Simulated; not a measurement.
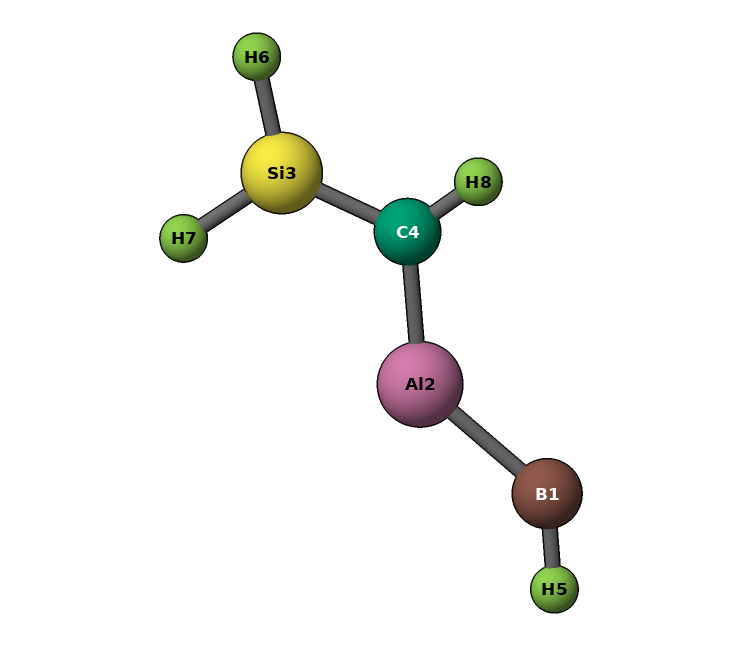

The questions are on Mulliken charges. The geometry was computed by an optimisation with PBE0-D4/def2-TZVP. No frequency run is at hand to confirm it as a minimum. Level of theory: RKS PBE0-D4/def2-TZVP.

List the Mulliken charges.

```tsv
atom	value (e)
B1	−0.13
Al2	0.15
Si3	0.17
C4	−0.44
H5	0.06
H6	0.00
H7	0.02
H8	0.16
```

Mulliken values depend strongly on the basis set and can even reverse the polarity of a bond.

The PBE0-D4/def2-TZVP run behind this (8 atoms in its input) took 42 s (wall time) on 2 threads of Arm Neoverse V1. The host was shared with other jobs. The program was a development build.
